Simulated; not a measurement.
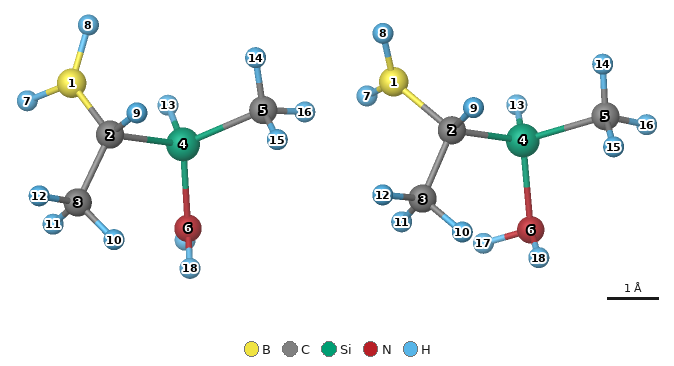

Two geometries of C₃H₁₂BNSi, drawn at one scale. One is the start of a relaxation, the other its converged end. A ball-and-stick model, seen face on.

These are results of RKS PBE/6-31G, not measurements. (no spin polarisation; force threshold 0.015 eV/Å; at most 40 steps)

> Which of the two is the end point?

The left one is the relaxed one. The run was meant to prepare an end point of a later path (torsion) calculation, from a guessed geometry; whether the relaxed structure still is that end point isn't judged here. The atom that moves furthest after the best rigid fit is H8 (1.08 Å). Largest moves by element: H 1.08 Å, C 0.34 Å, B 0.31 Å, N 0.13 Å, Si 0.10 Å. Some distances before and after: B1–Si4 2.907 → 2.594 Å, C2–Si4 1.850 → 2.014 Å, Si4–H13 1.418 → 1.522 Å, B1–H8 1.130 → 1.211 Å. Bond angles that change, for instance: B1–C2–Si4 114.6° → 92.9°, Si4–N6–H17 104.9° → 121.6°, Si4–N6–H18 108.7° → 123.6°. Among other motions, groups turn about B1–C2 by about 30°. After 15 accepted moves (18 points after the start) the energy has fallen by 25.9 kcal/mol. Largest force component: 2.6 eV/Å at the start, 0.0063 eV/Å at the end. The line search rejected the trial steps at points 9, 12, 16 of the run, counted from 0.

Time and hardware: the PBE/6-31G relaxation behind this (18 atoms in its input) took 4.5 min (wall time) on one thread (processor not recorded). The command was `dft run input.yaml --threads 1 --pin off --max-ram 2048MiB --backend cpu --events-out ev --progress --plain --runs-dir out`. The program was a development build.
